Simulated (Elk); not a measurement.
# Single-point calculation, with input and output: Ru

The run: single-point calculation of Ru (slab, 6 atoms in the cell). Method and program: DFT, PBE, all-electron APW+lo, core hole, Dirac cores, scalar-relativistic bands, no spin polarisation (Elk 11.2.3 (patched build)).

The run did not end well. It belongs to a series of runs on one base structure; here: hole of 0.5 electron in 3d of the middle layer.

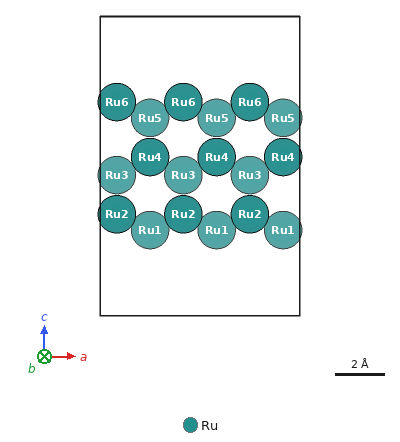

Fig. 1: The structure as given in the input (spheres-only view of the 3 × 1 repeat of the cell, with the vacuum cut short, along the b axis; atoms are numbered from 1 in the order of the input).

Input (elk.in)
```
tasks
  0

xctype
  20

rgkmax
  7.0

gmaxvr
  12.0

lmaxapw
  8

lmaxo
  6

lmaxi
  3

nrmtscf
  1.5

nempty
  6

epspot
  1e-06

epsengy
  1e-05

maxscl
  120

lradstp
  4

swidth
  0.00367

tshift
  .false.

sppath
  './'

avec
  5.14225158101 0.00000000000 0.00000000000
  0.00000000000 8.11825972186 0.00000000000
  0.00000000000 0.00000000000 34.95747666161

atoms
  2
  'Ru.in'
  5
  0.750000000000 0.750000000000 0.358514006340   0.000 0.000 0.000
  0.250000000000 0.250000000000 0.393438832068   0.000 0.000 0.000
  0.750000000000 0.250000000000 0.519962018600   0.000 0.000 0.000
  0.750000000000 0.750000000000 0.606561174407   0.000 0.000 0.000
  0.250000000000 0.250000000000 0.641486000916   0.000 0.000 0.000
  'Ru_h1.in'
  1
  0.250000000000 0.750000000000 0.480037967669   0.000 0.000 0.000

ngridk
  11 7 1
```

Run on 2 threads of Arm Neoverse V1, 24 GiB of memory available, shared host.

Command:
```bash
OMP_NUM_THREADS=2 elk
```

Standard output
```
┌─────────────────────────────────┐
│ Elk code version 11.2.3 started │
└─────────────────────────────────┘

Info(readinput): the functional depends on the density's gradient
 twice the muffin-tin radial points are taken where nrmtscf is not given

┌──────────────────┐
│ Current task : 0 │
└──────────────────┘

Warning(gndstate): failed to reach self-consistency after 120 loops

┌──────────────────┐
│ Elk code stopped │
└──────────────────┘
```

INFO.OUT (set-up, first and last loops)
```
┌─────────────────────────┐
│ Elk code version 11.2.3 │
└─────────────────────────┘

All units are atomic (Hartree, Bohr, etc.)

┌─────────────────────────────────────────────────┐
│ Ground-state run starting from atomic densities │
└─────────────────────────────────────────────────┘

Lattice vectors :
   5.142251581       0.000000000       0.000000000
   0.000000000       8.118259722       0.000000000
   0.000000000       0.000000000       34.95747666

Reciprocal lattice vectors :
   1.221874350       0.000000000       0.000000000
   0.000000000      0.7739571685       0.000000000
   0.000000000       0.000000000      0.1797379533

Unit cell volume      :    1459.339501
Brillouin zone volume :   0.1699743022

Muffin-tin inner radius fraction :   0.1000000000E-01

Nuclei treated as point charges

Species : 1 (Ru)
 parameters loaded from : Ru.in
 name : ruthenium
 nuclear charge    :   -44.00000000
 electronic charge :    44.00000000
 atomic mass :    184239.3393
 muffin-tin radius :    2.370000000
 number of radial points in muffin-tin :    897
 inner part over the whole radius :   0.9540277691E-02
 number on inner part of muffin-tin    :    641
 approximate nuclear radius :   0.8462081736E-04
 number of mesh points to nuclear radius :    334
 atomic positions (lattice), magnetic fields (Cartesian) :
  1 :   0.75000000  0.75000000  0.35851401    0.00000000  0.00000000  0.00000000
  2 :   0.25000000  0.25000000  0.39343883    0.00000000  0.00000000  0.00000000
  3 :   0.75000000  0.25000000  0.51996202    0.00000000  0.00000000  0.00000000
  4 :   0.75000000  0.75000000  0.60656117    0.00000000  0.00000000  0.00000000
  5 :   0.25000000  0.25000000  0.64148600    0.00000000  0.00000000  0.00000000

Species : 2 (Ru_h1)
 parameters loaded from : Ru_h1.in
 name : ruthenium
 nuclear charge    :   -44.00000000
 electronic charge :    44.00000000
 atomic mass :    184239.3393
 muffin-tin radius :    2.370000000
 number of radial points in muffin-tin :    897
 inner part over the whole radius :   0.9540277691E-02
 number on inner part of muffin-tin    :    641
 approximate nuclear radius :   0.8462081736E-04
 number of mesh points to nuclear radius :    334
 atomic positions (lattice), magnetic fields (Cartesian) :
  1 :   0.25000000  0.75000000  0.48003797    0.00000000  0.00000000  0.00000000

Total number of atoms per unit cell :    6
Total muffin-tin volume :    334.5683833
 ratio of muffin-tin to unit cell volume :   0.2292601434

Spin treatment :
 spin-unpolarised

Number of Bravais lattice symmetries :    8
Number of crystal symmetries         :    4
Crystal has no inversion symmetry
Complex Hermitian eigensolver will be used

k-point grid :     11     7     1
k-point offset :    0.000000000       0.000000000       0.000000000
k-point set is reduced with full crystal symmetry group
Total number of k-points :       24

Muffin-tin radius times maximum |G+k| :    7.000000000
 using average radius
Maximum |G+k| for APW functions       :    2.953586498
Maximum (1/2)|G+k|²                   :    4.361836600
Maximum |G| for potential and density :    12.00000000
Constant for pseudocharge density :    7
 order of it for each species :   14  14
 order of it for pair densities of each species (exact exchange by exxq0 0: 14) :   10  10
Radial integration step length :    4

G-vector grid sizes :     20    32   135
Number of G-vectors :    42649

Maximum angular momentum used for
 APW functions            :    8
 outer part of muffin-tin :    6
 inner part of muffin-tin :    3

Total nuclear charge    :   -264.0000000
Total core charge       :    167.5000000
Total valence charge    :    96.50000000
Total excess charge     :    0.000000000
Total electronic charge :    264.0000000

Effective Wigner radius, rₛ :    1.096868591

Number of empty states         :     36
Total number of valence states :     85
Total number of core states    :    168

Third-order local-orbitals added for an l without core states : T
Total number of local-orbitals :    108

Exchange-correlation functional :     20     0     0
 Perdew-Burke-Ernzerhof, Phys. Rev. Lett. 77, 3865 (1996)
 gradient requirement :    1
 generalised gradient approximation (GGA)

Smearing type :    3
 Fermi-Dirac
Smearing width :   0.3670000000E-02
Effective electronic temperature (K) :    1158.894341

Mixing type :    3
 Broyden mixing, J. Phys. A: Math. Gen. 17, L317 (1984)

Kohn-Sham potential initialised from atomic data

┌──────────────────────────────┐
│ Self-consistent loop started │
└──────────────────────────────┘

┌─────────────────┐
│ Loop number : 1 │
└─────────────────┘

Energies :
 Fermi                       :    -0.82800284433474E-02
 sum of occupied eigenvalues :     -16311.390331047
 electron kinetic            :      28257.364627318
 core electron kinetic       :      27493.830532027
 Coulomb                     :     -54645.618171360
 Coulomb potential           :     -43524.161551794
 nuclear-nuclear             :      8927.2747470777
 electron-nuclear            :     -83668.337523614
 Hartree                     :      20095.444605176
 Madelung                    :     -32883.537395463
 xc potential                :     -1044.5934065705
 exchange                    :     -786.59436215551
 correlation                 :     -14.010757280443
 electron entropic           :    -0.93129691032032E-02
 total energy                :     -27188.867976447

Density of states at Fermi energy :    211.3991667
 (states/Hartree/unit cell)

Estimated indirect band gap :   0.7471664721E-03
 from k-point 13 to k-point 21
Estimated direct band gap   :   0.2465877567E-02
 at k-point 10

Charges :
 core                        :    167.5000000
 valence                     :    96.50000000
 interstitial                :    11.61209712
 muffin-tins (core leakage)
  species : 1 (Ru)
   atom 1                    :    41.85490870     ( -0.8442125825E-06)
   atom 2                    :    42.12914846     ( -0.8422049298E-06)
   atom 3                    :    42.13510607     ( -0.8396402507E-06)
   atom 4                    :    42.07114578     ( -0.8421855640E-06)
   atom 5                    :    41.89511488     ( -0.8440882233E-06)
  species : 2 (Ru_h1)
   atom 1                    :    42.30247898     ( -0.9135565087E-06)
 total in muffin-tins        :    252.3879029
 total calculated charge     :    263.9979131
 total charge                :    264.0000000
 error                       :   0.2086948947E-02

┌─────────────────┐
│ Loop number : 2 │
└─────────────────┘

Energies :
 Fermi                       :    -0.72278692354181E-02
 sum of occupied eigenvalues :     -16311.356003531
 electron kinetic            :      28258.296997490
 core electron kinetic       :      27493.956595025
 Coulomb                     :     -54646.173211197
 Coulomb potential           :     -43528.644318044
 nuclear-nuclear             :      8927.2747470777
 electron-nuclear            :     -83664.975791162
 Hartree                     :      20091.527832887
 Madelung                    :     -32881.851052175
 xc potential                :     -1041.0086829770
 exchange                    :     -786.62518083829
 correlation                 :     -14.009950589579
 electron entropic           :    -0.93273600214756E-02
 total energy                :     -27188.520672495

Density of states at Fermi energy :    211.7993992
 (states/Hartree/unit cell)

Estimated indirect band gap :   0.9172838732E-03
 from k-point 15 to k-point 13
Estimated direct band gap   :   0.2141894321E-02
 at k-point 10

Charges :
 core                        :    167.5000000
 valence                     :    96.50000000
 interstitial                :    11.59759676
 muffin-tins (core leakage)
  species : 1 (Ru)
   atom 1                    :    41.89354036     ( -0.8447305397E-06)
   atom 2                    :    42.11796627     ( -0.8426389435E-06)
   atom 3                    :    42.11016822     ( -0.8401538381E-06)
   atom 4                    :    42.06979159     ( -0.8426542273E-06)
   atom 5                    :    41.93536673     ( -0.8445890352E-06)
  species : 2 (Ru_h1)
   atom 1                    :    42.27557007     ( -0.9138671722E-06)
 total in muffin-tins        :    252.4024032
 total calculated charge     :    263.9979062
 total charge                :    264.0000000
 error                       :   0.2093810166E-02

RMS change in Kohn-Sham potential (target) :   0.1287583920     (  0.1000000000E-05)
Absolute change in total energy (target)   :   0.3473039522     (  0.1000000000E-04)

[... loops left out ...]

┌───────────────────┐
│ Loop number : 119 │
└───────────────────┘

Energies :
 Fermi                       :     0.65380106972658E-01
 sum of occupied eigenvalues :     -16299.846424276
 electron kinetic            :      28284.768162508
 core electron kinetic       :      27493.142782683
 Coulomb                     :     -54668.302460462
 Coulomb potential           :     -43538.336894974
 nuclear-nuclear             :      8927.2747470777
 electron-nuclear            :     -83700.307656398
 Hartree                     :      20104.730448859
 Madelung                    :     -32899.134012974
 xc potential                :     -1046.2776918094
 exchange                    :     -788.36504565611
 correlation                 :     -13.990318973182
 electron entropic           :    -0.10228070633209E-01
 total energy                :     -27185.899890654

Density of states at Fermi energy :    232.0569640
 (states/Hartree/unit cell)

Estimated indirect band gap :   0.1166223213E-02
 from k-point 10 to k-point 19
Estimated direct band gap   :   0.1169696105E-02
 at k-point 19

Charges :
 core                        :    167.5000000
 valence                     :    96.50000000
 interstitial                :    10.41143775
 muffin-tins (core leakage)
  species : 1 (Ru)
   atom 1                    :    42.20364360     ( -0.8579454054E-06)
   atom 2                    :    42.23716352     ( -0.8583795719E-06)
   atom 3                    :    42.29747121     ( -0.8577873274E-06)
   atom 4                    :    42.23319418     ( -0.8584833715E-06)
   atom 5                    :    42.21125122     ( -0.8578553263E-06)
  species : 2 (Ru_h1)
   atom 1                    :    42.40583853     ( -0.9247850343E-06)
 total in muffin-tins        :    253.5885623
 total calculated charge     :    263.9976529
 total charge                :    264.0000000
 error                       :   0.2347092139E-02

RMS change in Kohn-Sham potential (target) :   0.2346753357E-04 (  0.1000000000E-05)
Absolute change in total energy (target)   :   0.1264555831E-03 (  0.1000000000E-04)

┌───────────────────┐
│ Loop number : 120 │
└───────────────────┘

Reached self-consistent loops maximum

Energies :
 Fermi                       :     0.65380057020954E-01
 sum of occupied eigenvalues :     -16299.846449602
 electron kinetic            :      28284.768014847
 core electron kinetic       :      27493.142694048
 Coulomb                     :     -54668.302460752
 Coulomb potential           :     -43538.336508807
 nuclear-nuclear             :      8927.2747470777
 electron-nuclear            :     -83700.308044861
 Hartree                     :      20104.730837032
 Madelung                    :     -32899.134206349
 xc potential                :     -1046.2779556432
 exchange                    :     -788.36504677166
 correlation                 :     -13.990319142739
 electron entropic           :    -0.10228095117534E-01
 total energy                :     -27185.900039914

Density of states at Fermi energy :    232.0575201
 (states/Hartree/unit cell)

Estimated indirect band gap :   0.1166385944E-02
 from k-point 10 to k-point 19
Estimated direct band gap   :   0.1170483727E-02
 at k-point 19

Charges :
 core                        :    167.5000000
 valence                     :    96.50000000
 interstitial                :    10.41143419
 muffin-tins (core leakage)
  species : 1 (Ru)
   atom 1                    :    42.20354766     ( -0.8579440554E-06)
   atom 2                    :    42.23723887     ( -0.8583803641E-06)
   atom 3                    :    42.29746777     ( -0.8577892565E-06)
   atom 4                    :    42.23325153     ( -0.8584831157E-06)
   atom 5                    :    42.21127525     ( -0.8578563104E-06)
  species : 2 (Ru_h1)
   atom 1                    :    42.40578473     ( -0.9247846045E-06)
 total in muffin-tins        :    253.5885658
 total calculated charge     :    263.9976529
 total charge                :    264.0000000
 error                       :   0.2347091860E-02

┌──────────────────────────────┐
│ Self-consistent loop stopped │
└──────────────────────────────┘

Wrote STATE.OUT
```

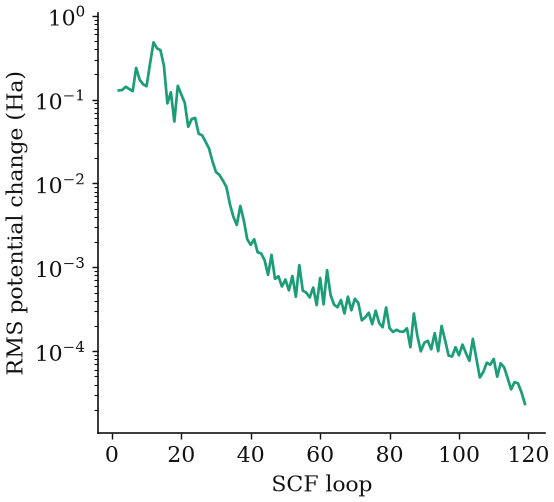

Fig. 2: Convergence of the self-consistent field: RMS potential change against the SCF loop. The residual is still falling at the last step (down to 2.5 × 10⁻⁵), so the run was stopped before it got there.

What the run reported

| quantity | value |
| --- | --- |
| outcome | not converged |
| total energy | −27185.900040 hartree |
| Fermi energy | 0.065380 hartree |
| gap on the k-point mesh | none (states at the Fermi level) |
| wall time | 16 min (CPU time 30 min) |
| peak memory | 0.18 GiB |

Diagnosis

The run did not converge. Its last values are not results. Warnings of the run: failed to reach self-consistency after 120 loops.
